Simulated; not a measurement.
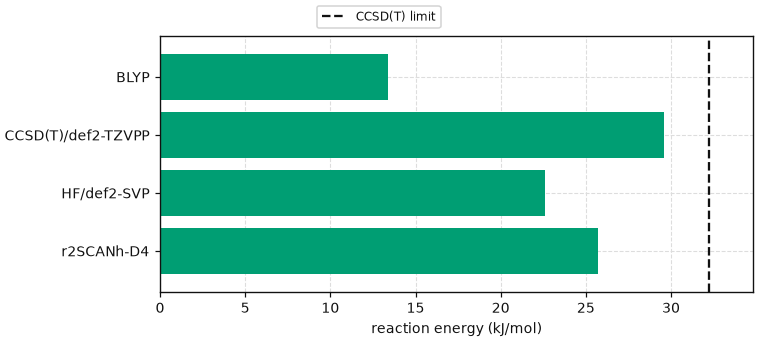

Electronic reaction energy of C₂H₂ClF₂I (FC(F)C(Cl)I) + CH₄O (CO) → C₂H₄ClIO (COC(Cl)I) + CH₂F₂ (FCF) (SMILES in brackets) at several levels (functionals in def2-TZVPP unless a basis is named), isolated molecules at PBE0-D4 triple-zeta geometries, minima by their frequencies, no zero-point or thermal terms. The line is frozen-core CCSD(T) at the basis limit (MP2 extrapolated from triple and quadruple zeta, plus CCSD(T) less MP2 in a smaller set). No dispersion term is added to BLYP. The distance of CCSD(T)/def2-TZVPP and HF/def2-SVP to the limit includes basis error. Core potentials past Kr.

What range do the values span, the line included?

From 13.4 kJ/mol (BLYP) to 32.2 kJ/mol (CCSD(T) limit).

Give the values.

```
             level  kJ/mol  less CCSD(T) limit
              BLYP    13.4               −18.8
CCSD(T)/def2-TZVPP    29.6                −2.6
       HF/def2-SVP    22.6                −9.6
        r2SCANh-D4    25.7                −6.5
     CCSD(T) limit    32.2                 0.0
```

Caveats: outer-core shells are correlated without core-valence functions, which makes the correlated values less sure; spin-orbit coupling is left out, and with I it can shift these values; one conformer of each flexible molecule.
